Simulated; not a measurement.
# AlGaAs₂: crystal structure

AlGaAs₂ in the tetragonal space group P4̄m2, a = 4.009 Å and c = 5.662 Å. The picture shows the structure after relaxing cell and atoms with PBEsol.

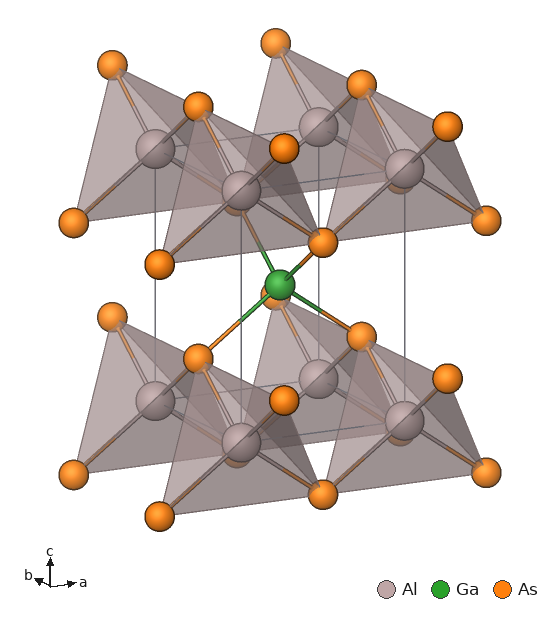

The Al atoms sit inside the shaded polyhedra. Thin lines mark the conventional cell. Atoms beyond the cell are drawn where they complete the neighbours of those inside.

Each Al has four As neighbours, 2.45 Å away, at the corners of a regular tetrahedron. Each Ga has four As neighbours, 2.45 Å away, at the corners of a regular tetrahedron. The AlAs₄ tetrahedra share corners with one another. The GaAs₄ tetrahedra share corners with one another. Each As is bound to two Al and two Ga. Taken together, the bonds run through the whole crystal in three dimensions.

The conventional cell holds 1 formula unit in 91.0 Å³, which makes a density of 4.50 g/cm³. This arrangement was built for the calculation; it isn't taken from a measured crystal.

Measured cost: 10 s on 2 threads of AMD EPYC 9R45 (Zen 5), shared host (cell relaxation, PBEsol, AlGaAs2, 4 atoms, k-mesh 8×8×6, cutoff 420 eV).
